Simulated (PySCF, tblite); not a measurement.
**C6H12GeS: geometry, infrared bands and NMR shifts**

Wanted: the infrared bands and NMR shifts of C6H12GeS (`C1C[C]2(C1)CS[CH2][GeH2]2`), by calculation.

Programs: tblite 0.8.0 and PySCF 2.14.0, with density-fitted response routines of our own. Each step states its level of theory. These are calculated values for one molecule in the gas phase, unless marked as measured. Atoms are numbered from 0 throughout.

## 1. Starting geometry

20 atoms, charge 0, multiplicity 1; geometry from: force field or distance geometry start.

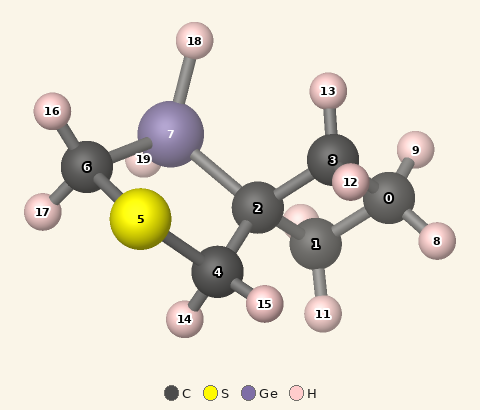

The starting geometry (carbon dark grey, sulfur yellow, germanium purple, hydrogen pink), atoms numbered.

## 2. Geometry optimisation with GFN2-xTB

What the job is given:

```
{"job": {"kind": "relax", "xc": "GFN2-xTB", "basis": "xTB"}, "charge": 0, "multiplicity": 1}
C     -2.304500    -0.001400     0.159800
C     -1.212000    -0.348700     1.139000
C     -0.160300    -0.160400     0.048900
C     -1.281700     0.207000    -0.952200
C      0.633300    -1.413000    -0.306800
S      1.981500    -0.961000    -1.467200
C      2.613600     0.412000    -0.435800
Ge     1.092100     1.291100     0.367000
H     -2.989600    -0.856900    -0.040200
H     -2.841600     0.943700     0.433000
H     -1.132600     0.386000     1.972200
H     -1.290800    -1.407100     1.507100
H     -1.410700    -0.533200    -1.759800
H     -1.246100     1.251400    -1.302000
H      1.084000    -1.831600     0.607600
H     -0.012200    -2.188200    -0.764700
H      3.187600     1.129100    -1.051100
H      3.260600    -0.005100     0.369900
H      0.699600     2.572700    -0.410200
H      1.324500     1.524200     1.882500
```

Command:

```bash
$ OMP_NUM_THREADS=1 python probes_run.py task.json out
```

The driver reads the jobs from task.json and runs them one after another.

The log of the run:

```text
step      E/eV     max force
  0    -655.60842    1.375
  1    -655.73903    0.543
  2    -655.79688    0.478
  3    -655.83773    0.448
  4    -655.87258    0.443
  5    -655.89546    0.308
  6    -655.91090    0.348
  7    -655.92031    0.285
  8    -655.92675    0.171
  9    -655.93140    0.155
 10    -655.93563    0.151
 11    -655.93944    0.171
 12    -655.94251    0.135
 13    -655.94450    0.071
 14    -655.94553    0.065
 15    -655.94615    0.057
 16    -655.94677    0.052
 17    -655.94749    0.058
 18    -655.94829    0.065
 19    -655.94913    0.067
 20    -655.94994    0.059
 21    -655.95065    0.057
 22    -655.95119    0.051
 23    -655.95155    0.054
 24    -655.95180    0.034
 25    -655.95199    0.027
 26    -655.95213    0.032
 27    -655.95225    0.042
 28    -655.95233    0.034
 29    -655.95240    0.017
 30    -655.95247    0.019
 31    -655.95253    0.031
 32    -655.95262    0.044
 33    -655.95273    0.043
 34    -655.95286    0.029
 35    -655.95296    0.022
 36    -655.95303    0.018
 37    -655.95308    0.018
 38    -655.95312    0.018
 39    -655.95316    0.015
 40    -655.95319    0.012
 41    -655.95321    0.012
 42    -655.95323    0.011
 43    -655.95326    0.015
 44    -655.95328    0.016
 45    -655.95331    0.012
 46    -655.95333    0.011
 47    -655.95335    0.010
```

Along the way: (not every step is listed)

| step | energy from step 0 (eV) | largest force (eV/Å) |
| --- | --- | --- |
| 0 | 0.0000 | 1.3754 |
| 1 | -0.1306 | 0.5433 |
| 2 | -0.1885 | 0.4782 |
| 3 | -0.2293 | 0.4480 |
| 4 | -0.2642 | 0.4425 |
| 5 | -0.2870 | 0.3078 |
| 6 | -0.3025 | 0.3476 |
| 7 | -0.3119 | 0.2855 |
| 8 | -0.3183 | 0.1710 |
| 11 | -0.3310 | 0.1708 |
| 14 | -0.3371 | 0.0655 |
| 17 | -0.3391 | 0.0583 |
| 20 | -0.3415 | 0.0590 |
| 23 | -0.3431 | 0.0536 |
| 26 | -0.3437 | 0.0323 |
| 29 | -0.3440 | 0.0172 |
| 32 | -0.3442 | 0.0436 |
| 35 | -0.3445 | 0.0221 |
| 38 | -0.3447 | 0.0177 |
| 41 | -0.3448 | 0.0118 |
| 42 | -0.3448 | 0.0109 |
| 43 | -0.3448 | 0.0153 |
| 44 | -0.3449 | 0.0163 |
| 45 | -0.3449 | 0.0124 |
| 46 | -0.3449 | 0.0112 |
| 47 | -0.3449 | 0.0100 |

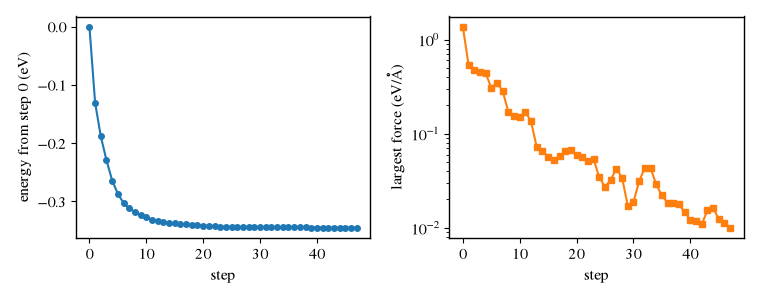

Energy and largest force along the relaxation.

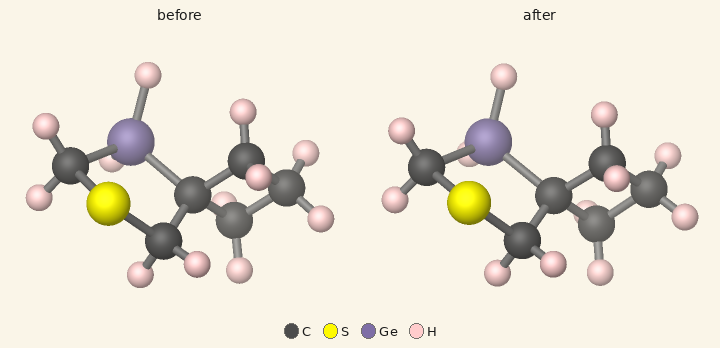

Before and after, at one scale.

Close pairs (by a distance rule), those that changed most:

| bond | before (Å) | after (Å) | change (Å) |
| --- | --- | --- | --- |
| C2–Ge7 | 1.943 | 2.002 | +0.059 |
| C6–Ge7 | 1.932 | 1.985 | +0.053 |
| Ge7–H18 | 1.549 | 1.504 | -0.045 |
| Ge7–H19 | 1.551 | 1.510 | -0.041 |
| C1–H11 | 1.123 | 1.090 | -0.034 |
| C0–H9 | 1.121 | 1.088 | -0.033 |
| C0–C1 | 1.508 | 1.534 | +0.027 |
| C0–H8 | 1.114 | 1.088 | -0.026 |

The next job starts from the end point, and lists it.

## 3. Infrared spectrum with GFN2-xTB

What the job is given:

```
{"job": {"kind": "ir", "xc": "GFN2-xTB", "basis": "xTB"}, "charge": 0, "multiplicity": 1}
C     -2.371864    -0.006390     0.157264
C     -1.273311    -0.402852     1.152170
C     -0.202784    -0.137860     0.075349
C     -1.316953     0.185573    -0.939794
C      0.637982    -1.353944    -0.271211
S      1.944703    -0.904554    -1.456588
C      2.688170     0.407277    -0.434605
Ge     1.128579     1.325930     0.380059
H     -3.102769    -0.786731    -0.045710
H     -2.899021     0.906767     0.426105
H     -1.203020     0.232579     2.035220
H     -1.316417    -1.443299     1.473545
H     -1.382133    -0.530008    -1.758346
H     -1.277421     1.190514    -1.362029
H      1.126942    -1.756783     0.620376
H      0.053357    -2.143437    -0.743228
H      3.282250     1.028344    -1.098659
H      3.350624    -0.055800     0.297084
H      0.769497     2.594460    -0.344599
H      1.358440     1.660893     1.834561
```

The log of the run:

```text
mode    cm-1     km/mol
  1     -53.0      0.01
  2      57.1      0.93
  3     138.8      5.93
  4     198.6      0.19
  5     249.9      5.06
  6     253.6      2.75
  7     327.7      1.62
  8     371.3      3.16
  9     422.3     33.91
 10     478.1      4.73
 11     544.1      9.17
 12     584.1     19.87
 13     613.6    188.36
 14     708.3     30.39
 15     730.1     17.22
 16     742.3     16.69
 17     747.0     13.85
 18     789.9      0.92
 19     810.8    229.71
 20     829.2      0.59
 21     874.2      2.26
 22     914.8      4.98
 23    1010.0      9.02
 24    1034.9      2.69
 25    1044.6      0.74
 26    1054.4      0.88
 27    1061.4      4.64
 28    1099.0      1.05
 29    1117.8      3.89
 30    1164.2      0.15
 31    1184.8      0.71
 32    1191.1      0.13
 33    1208.9      0.20
 34    1228.9     14.05
 35    1246.2      1.59
 36    1261.8      1.05
 37    1271.4      0.31
 38    1418.2      0.84
 39    1448.7      1.01
 40    1469.0      0.15
 41    1473.5      0.68
 42    1491.4      0.23
 43    1911.4    319.57
 44    2002.2    448.17
 45    2928.2     23.10
 46    2947.6     18.47
 47    2966.1     20.24
 48    2970.8     16.30
 49    2988.9     16.39
 50    2991.7     18.75
 51    2996.0     37.04
 52    3010.8     79.52
 53    3014.5     44.62
 54    3016.0     11.70
```

Which atoms move in the most intense modes:

| cm⁻¹ | km/mol | atoms |
| --- | --- | --- |
| 422 | 33.9 | H18 32 %, H19 32 % |
| 614 | 188.4 | H19 45 %, C6 19 %, H18 15 % |
| 811 | 229.7 | H18 48 %, H19 47 % |
| 1911 | 319.6 | H19 72 %, H18 27 % |
| 2002 | 448.2 | H18 72 %, H19 27 % |
| 2996 | 37.0 | H12 69 % |
| 3011 | 79.5 | H8 48 %, H9 21 %, H12 13 % |
| 3014 | 44.6 | H9 64 %, H8 30 % |

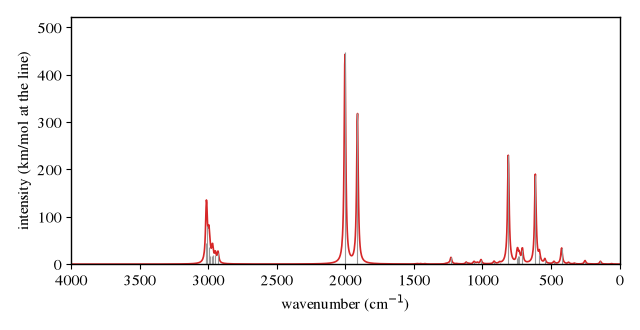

The infrared spectrum from these modes, unscaled. Lines are broadened to a width of 14 cm⁻¹ (Lorentzian).

## 4. NMR shieldings: PBE0/pcSseg-1

The job, as its differences from that of step 3:

```diff
@@ -1,2 +1,2 @@
-{"job": {"kind": "ir", "xc": "GFN2-xTB", "basis": "xTB"}, "charge": 0, "multiplicity": 1}
+{"job": {"kind": "nmr", "xc": "PBE0", "basis": "pcSseg-1"}, "charge": 0, "multiplicity": 1}
 C     -2.371864    -0.006390     0.157264
```

With the program's defaults for keys left out, this is: GIAO PBE0/pcSseg-1 NMR shielding, non-relativistic, gas phase.

The log of the run:

```text
coarse grid: 74480 points
cycle   1  E = -2709.9935133707  dE =  3.032e-01  |g| = 9.042e-01  |ddm| = 4.279e+00
cycle   2  E = -2709.9618508331  dE =  3.166e-02  |g| = 9.442e-01  |ddm| = 1.110e+00
cycle   3  E = -2710.0668266406  dE = -1.050e-01  |g| = 1.147e-01  |ddm| = 7.267e-01
cycle   4  E = -2710.0690879213  dE = -2.261e-03  |g| = 5.091e-02  |ddm| = 1.697e-01
cycle   5  E = -2710.0696824691  dE = -5.945e-04  |g| = 8.442e-03  |ddm| = 6.361e-02
cycle   6  E = -2710.0696991528  dE = -1.668e-05  |g| = 2.586e-03  |ddm| = 1.206e-02
cycle   7  E = -2710.0697006880  dE = -1.535e-06  |g| = 7.267e-04  |ddm| = 3.024e-03
final grid: 156496 points
cycle   8  E = -2710.0696184403  dE = -1.331e-07  |g| = 9.921e-04  |ddm| = 3.867e-03
cycle   9  E = -2710.0696181415  dE =  2.988e-07  |g| = 1.463e-03  |ddm| = 2.817e-03
cycle  10  E = -2710.0696186974  dE = -5.559e-07  |g| = 8.504e-05  |ddm| = 1.616e-03
cycle  11  E = -2710.0696186992  dE = -1.821e-09  |g| = 2.413e-05  |ddm| = 1.314e-04
cycle  12  E = -2710.0696186993  dE = -1.201e-10  |g| = 5.570e-06  |ddm| = 3.024e-05
converged SCF energy = -2710.0696186993

GIAO shielding tensors (ppm)
atom      isotropic    diamagn.    paramagn.     s11        s22        s33       span
  0 C      171.417     252.074     -80.657    161.690    168.131    184.429     22.740
  1 C      158.914     246.789     -87.875    142.014    152.588    182.138     40.124
  2 C      148.744     249.670    -100.926    138.797    147.892    159.542     20.745
  3 C      150.282     246.257     -95.975    124.375    145.309    181.161     56.787
  4 C      130.619     246.121    -115.502    101.640    137.895    152.321     50.681
  5 S      487.878    1055.562    -567.683    255.396    487.563    720.676    465.281
  6 C      167.993     254.355     -86.362    145.197    165.982    192.801     47.605
  7 Ge    1379.236    2754.441   -1375.204   1204.917   1357.926   1574.865    369.948
  8 H       29.579      29.550       0.029     25.655     26.361     36.722     11.067
  9 H       29.530      29.902      -0.372     25.956     26.809     35.824      9.868
 10 H       28.974      30.877      -1.903     24.344     27.984     34.594     10.250
 11 H       29.666      30.964      -1.298     26.060     27.784     35.154      9.093
 12 H       29.645      30.994      -1.350     25.985     28.608     34.341      8.356
 13 H       29.181      30.821      -1.640     25.186     28.329     34.029      8.843
 14 H       29.052      31.177      -2.125     23.579     28.412     35.166     11.587
 15 H       29.215      31.146      -1.931     24.034     28.081     35.530     11.496
 16 H       29.699      30.007      -0.308     23.969     26.580     38.549     14.581
 17 H       29.482      30.136      -0.654     22.493     27.206     38.746     16.253
 18 H       27.451      29.642      -2.191     20.891     22.599     38.863     17.972
 19 H       27.230      29.679      -2.449     20.714     21.898     39.079     18.365
```

It took 60 s on 1 thread of Arm Neoverse V1, shared host; peak memory 0.97 GiB.

Shifts follow as δ = σ(reference) − σ, with reference shieldings (ppm) from runs at the same level and on the same kind of geometry: 1H TMS 31.72, 13C TMS 186.9, 33S CS2 504, 73Ge GeMe4 1331. The references are single molecules in the gas phase. Atoms listed in one row are averaged.

| atoms | environment | σ (ppm) | δ (ppm) |
| --- | --- | --- | --- |
| C4 | sp3 CH2 bonded to S | 130.6 | 56.3 |
| C2 | fully substituted sp3 carbon bonded to Ge | 148.7 | 38.2 |
| C1, C3 | sp3 CH2 in a ring | 154.6 | 32.3 |
| C6 | sp3 CH2 bonded to Ge and S | 168.0 | 18.9 |
| C0 | sp3 CH2 in a ring | 171.4 | 15.5 |
| H18, H19 | hydrogen on a germanium bonded to 2 C, in a 5-membered ring | 27.34 | 4.38 |
| H10, H13 | hydrogen on an sp3 CH2 in a ring | 29.08 | 2.64 |
| H14, H15 | hydrogen on an sp3 CH2 bonded to S | 29.13 | 2.58 |
| H9 | hydrogen on an sp3 CH2 in a ring | 29.53 | 2.19 |
| H8 | hydrogen on an sp3 CH2 in a ring | 29.58 | 2.14 |
| H16, H17 | hydrogen on an sp3 CH2 bonded to Ge and S | 29.59 | 2.13 |
| H11, H12 | hydrogen on an sp3 CH2 in a ring | 29.66 | 2.06 |
| S5 | sulfide sulfur | 488 | 16 |
| Ge7 | germanium bonded to 2 C, 2 H, in a 5-membered ring | 1379 | -48 |

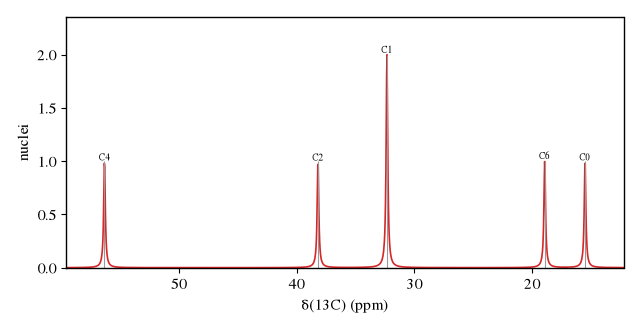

13C lines at the computed shifts, without couplings. Lines are broadened to a width of 0.16 ppm (Lorentzian).

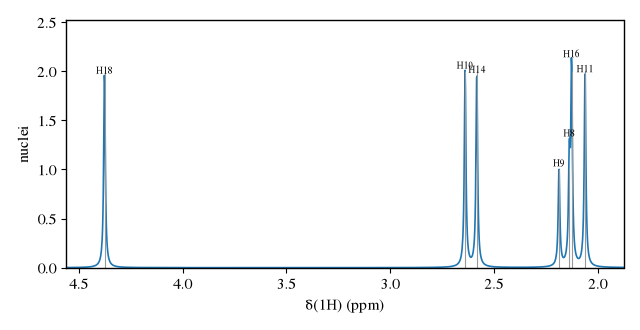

1H lines at the computed shifts, without couplings. Lines are broadened to a width of 0.01 ppm (Lorentzian).

The run also stored atomic charges by several schemes (e):

| atoms | Mulliken | IAO | Hirshfeld | ESP fit |
| --- | --- | --- | --- | --- |
| C0 | -0.23 | -0.27 | -0.07 | 0.13 |
| C1, C3 | -0.04 | -0.26 | -0.08 | -0.36 |
| C2 | -0.82 | -0.19 | -0.06 | 0.53 |
| C4 | -0.18 | -0.33 | -0.08 | -0.61 |
| S5 | -0.01 | 0.07 | -0.02 | -0.16 |
| C6 | -0.56 | -0.59 | -0.16 | -0.45 |
| Ge7 | 0.58 | 0.60 | 0.33 | 0.24 |

Mulliken charges:

C0 -0.23; C1 -0.04; C2 -0.82; C3 -0.04; C4 -0.18; S5 -0.01; C6 -0.56; Ge7 0.58; H8 0.12; H9 0.12; H10 0.12; H11 0.11; H12 0.11; H13 0.12; H14 0.15; H15 0.15; H16 0.17; H17 0.17; H18 -0.01; H19 -0.02

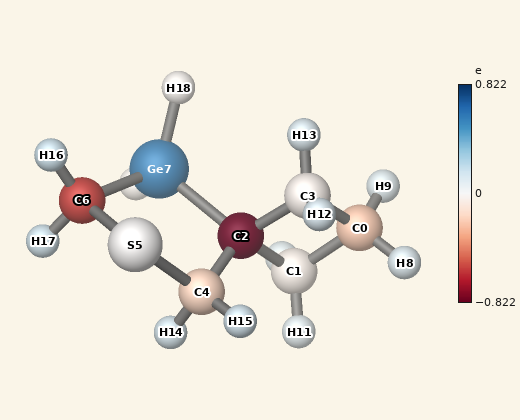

Mulliken charges, as colours on the atoms.

Mayer bond orders: C0–C1 1.06, C1–C2 0.96, C2–C3 0.96, C2–C4 0.97, C4–S5 1.01, S5–C6 0.97, C6–Ge7 0.90, C3–C0 1.06, Ge7–C2 0.82.

Ring of atoms C0, C1, C2, C3: NICS(0) 1.6, NICS(1) 0.8, NICS(1)zz 5.5 ppm (means of both faces).

Ring of atoms C2, C4, S5, C6, Ge7: NICS(0) -6.8, NICS(1) -4.5, NICS(1)zz -1.3 ppm (means of both faces).

## 5. Outcome

```
                                                               quantity                                         value
                              strongest single infrared mode (GFN2-xTB)                         2002 cm⁻¹, 448 km/mol
                                           zero-point energy (GFN2-xTB)                                 99.5 kcal/mol
13C shifts against TMS (PBE0/pcSseg-1, means over atoms taken as alike)              56.3, 38.2, 32.3, 18.9, 15.5 ppm
 1H shifts against TMS (PBE0/pcSseg-1, means over atoms taken as alike)  4.38, 2.64, 2.58, 2.19, 2.14, 2.13, 2.06 ppm
                                 33S shifts against CS2 (PBE0/pcSseg-1)                                        16 ppm
                              73Ge shifts against GeMe4 (PBE0/pcSseg-1)                                       -48 ppm
```

What this shows: Over 47 steps the energy fell by 0.345 eV; of the close pairs, C2–Ge7 changed most, 1.943 to 2.002 Å. The lowest mode is imaginary (53i cm⁻¹), so the xTB geometry is not a minimum. The strongest single mode, at 2002 cm⁻¹, moves mainly H18. Unscaled tight-binding wavenumbers are off by several per cent, some by more. Its intensities can rank the bands wrongly. At PBE0/pcSseg-1: The largest span, 465 ppm, is at S5, where the paramagnetic term is -568 ppm. Spin-orbit coupling is left out, which matters for shieldings and couplings at and beside the heavy atoms.
